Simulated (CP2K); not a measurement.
# Methylboronic acid: B 1s absorption

The B K edge of one free molecule of methylboronic acid (CH₅BO₂), computed by linear-response time-dependent DFT in CP2K (PBE with 45 % exact exchange, aug-cc-pVDZ basis) at a relaxed geometry; the core level is corrected by the GW2X method. Each line is drawn as a Gaussian of 0.5 eV full width. The dashed line marks the ionisation threshold.

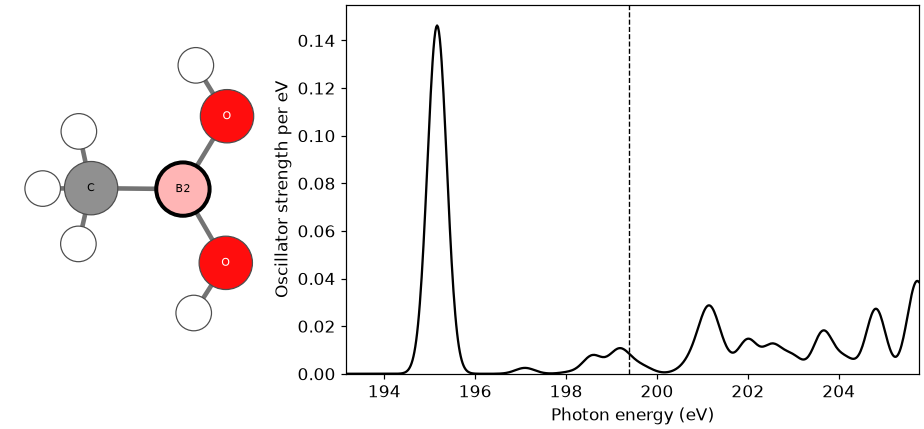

The first maximum lies at 195.2 eV, 4.2 eV below the threshold at 199.4 eV. Measured lines are widened by vibrations, which aren't included, and lines and thresholds may lie up to about 3 eV away. Above the threshold the continuum is cut into single lines by the finite basis, so their positions mean little.

Run time: 12 s on 2 threads of Arm Neoverse V2, shared host (CP2K, core-level spectrum, PBEh(45%), all-electron, CH5BO2, 9 atoms, basis aug-cc-pVDZ).
